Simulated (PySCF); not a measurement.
**Run report: Ba, atomic calculation**

System: Ba, configuration 1s2 2s2 2p6 3s2 3p6 3d10 4s2 4p6 4d10 5s2 5p6 6p2, multiplicity 3.
Method: unrestricted B3LYP, aug-cc-pVDZ-X2C, spin-free X2C-1e, Gaussian nucleus (PySCF).

### Summary

```
      quantity                      value
       outcome                  converged
  total energy         −8134.7005 hartree
          ⟨S²⟩                      2.000
          ⟨L²⟩                       2.00
SCF iterations                          5
      hardware  1 CPU thread, shared host
      CPU time   0.78 s (integrals apart)
```

### Remarks

The driver held the occupations shell by shell, and empty s and d levels lie below the filled 6p. This is not the ground configuration of the species.

### The input
```python
from pyscf import gto, scf, dft, mp, cc
import basis_set_exchange as bse
mol = gto.M(atom="Ba 0 0 0", charge=0, spin=2, symmetry="D2h",
            basis=gto.basis.parse(bse.get_basis("aug-cc-pVDZ-X2C", elements=["Ba"], fmt="nwchem")),
            nucmod="G")
mf = dft.UKS(mol, xc="B3LYP").sfx2c1e()
mf.irrep_nelec = {'Ag': (9, 9), 'B1g': (2, 2), 'B2g': (2, 2), 'B3g': (2, 2), 'B1u': (5, 4), 'B2u': (5, 4), 'B3u': (4, 4)}
mf.kernel()
```

The script is an equivalent of what the driver set up; the driver started from orbitals of its own, so the log can be shorter than this script's would be, and it computed the properties (radii, ⟨L²⟩, response) afterwards. It held the occupations shell by shell, which the script's counts by irreducible representation don't always enforce.

### Log (extracts)
```
damping factor = 0
level_shift factor = 0
DIIS = <class 'pyscf.scf.diis.CDIIS'>
diis_start_cycle = 1
diis_space = 10
diis_damp = 0
SCF conv_tol = 1e-09
SCF conv_tol_grad = None
number electrons alpha = 29  beta = 27
XC functionals = B3LYP
    P. J. Stephens, F. J. Devlin, C. F. Chabalowski, and M. J. Frisch.,  J. Phys. Chem. 98, 11623 (1994)
cycle= 1 E= -8134.70049660298  delta_E= -0.00255  |g|= 0.00395  |ddm|= 1.52
cycle= 2 E= -8134.70052339427  delta_E= -2.68e-05  |g|= 0.000481  |ddm|= 0.154
cycle= 3 E= -8134.70052380045  delta_E= -4.06e-07  |g|= 8e-05  |ddm|= 0.0282
cycle= 4 E= -8134.70052380911  delta_E= -8.66e-09  |g|= 2.6e-06  |ddm|= 0.00363
cycle= 5 E= -8134.70052380913  delta_E= -2e-11  |g|= 2.39e-07  |ddm|= 0.000223
converged SCF energy = -8134.70052380913  <S^2> = 2.0000064  2S+1 = 3.0000042
```

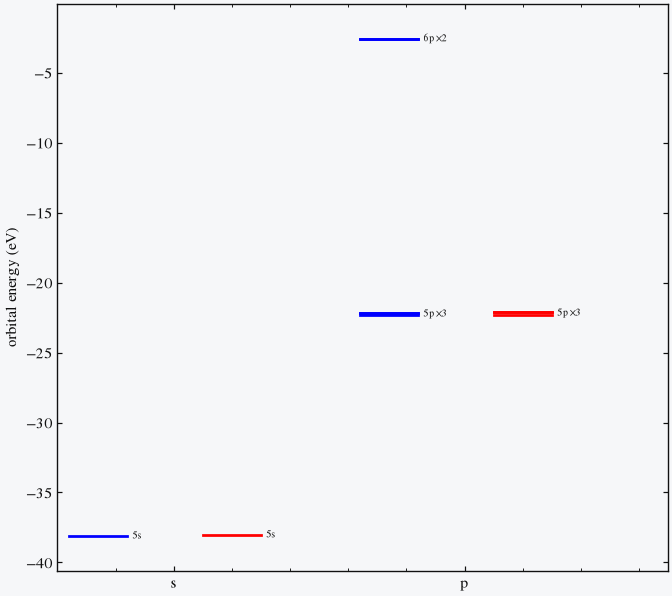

Orbital energies of the mean field, from the top down to −38.1 eV, by angular momentum, α spin at the left of each column and β at the right; ×n counts the orbitals under one label. Empty levels that the record names by l alone aren't drawn. The highest filled orbital is 6p α at −2.57 eV, the lowest empty one s α at −4.11 eV.
